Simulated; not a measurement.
# 1T-MgBr2 monolayer: gap against applied field, fitted and tested on a withheld row

System: 1T-MgBr2 monolayer, 2 Br and 1 Mg in the cell. Cell as run: a = 3.774, b = 3.774, c = 21.028 Å, angles 90.0, 90.0, 120.0°, 3 atoms. From the study “1T-MgBr2 monolayer in a perpendicular field”.

Method: plane-wave DFT, PBEsol-D3(BJ), built-in PAW (set soft_1); response to a field along the normal, atoms held; PAW set soft_1. The program's warnings: xc potential rough in thin density. Semilocal functionals give gaps that are too small, and excitons are not included. The field series itself is without spin-orbit coupling.

The smaller of the gaps on the path and on the k-mesh, counted as 0 under 0.03 eV; in a wide-gap layer a fall can come from a state in the tilted vacuum.

The table, with one value held back:

| applied field (V/Å) | gap (eV) |
| --- | --- |
| -0.2 | 4.8411 |
| -0.1 | 4.8599 |
| 0 | 4.8661 |
| 0.1 | ? |
| 0.2 | 4.8411 |
| 0.35 | 4.7873 |

Choose a law, fit it, and give the withheld gap (applied field = 0.1 V/Å).

**Law.** A field shifts band edges to first order where they sit on different layers and to second order through mixing, so the gap is fitted as a parabola in the field. In symbols, E_g = c0 + c1 F + c2 F², with gap in eV.

**Fit.** Least squares on 5 rows gives c0 = 4.86642, c1 = -7.4095e-4 and c2 = -0.641978.

| applied field (V/Å) | computed | fit | computed − fit |
| --- | --- | --- | --- |
| -0.2 | 4.8411 | 4.84089 | 0.00021 |
| -0.1 | 4.8599 | 4.86007 | -0.00017 |
| 0 | 4.8661 | 4.86642 | -0.00032 |
| 0.2 | 4.8411 | 4.84059 | 0.00051 |
| 0.35 | 4.7873 | 4.78752 | -0.00022 |

The linear term is -7.4e-4 eV per V/Å and the quadratic one -0.642 eV per (V/Å)².

**Prediction.** At applied field = 0.1 V/Å the law predicts 4.85993 eV. The computed value is 4.8599 eV, within one unit of its last digit of the prediction. The row lies between fitted rows, so this is an interpolation. The miss is of the size of the rounding of the printed values.

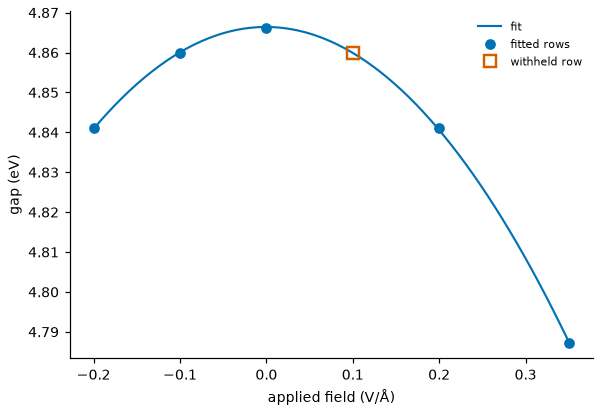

The rows, the fitted law and the withheld row.

Wall times in the study that this comes from, which may hold more runs than are used here (PBEsol-D3(BJ), MgBr2, 3 atoms, k-mesh 12×12×1, cutoff 420 eV), all on 4 threads of Intel Xeon Platinum 8488C (Sapphire Rapids), shared host:

| run | runs | wall time |
| --- | --- | --- |
| SCF, bands and DOS | 2 | 8.5 to 9.7 s each |
| SCF and bands | 4 | 3.4 to 4.2 s each |

[Hosts, paths, dates, database ids (printed as entryN), source tags and the programs' standing remarks are cut or masked in the printed files.]

[Maps of the electrostatic potential energy from the program leave out the sawtooth potential of an applied field or a dipole correction, so their vacuum need not be flat; planar profiles and work functions include it.]
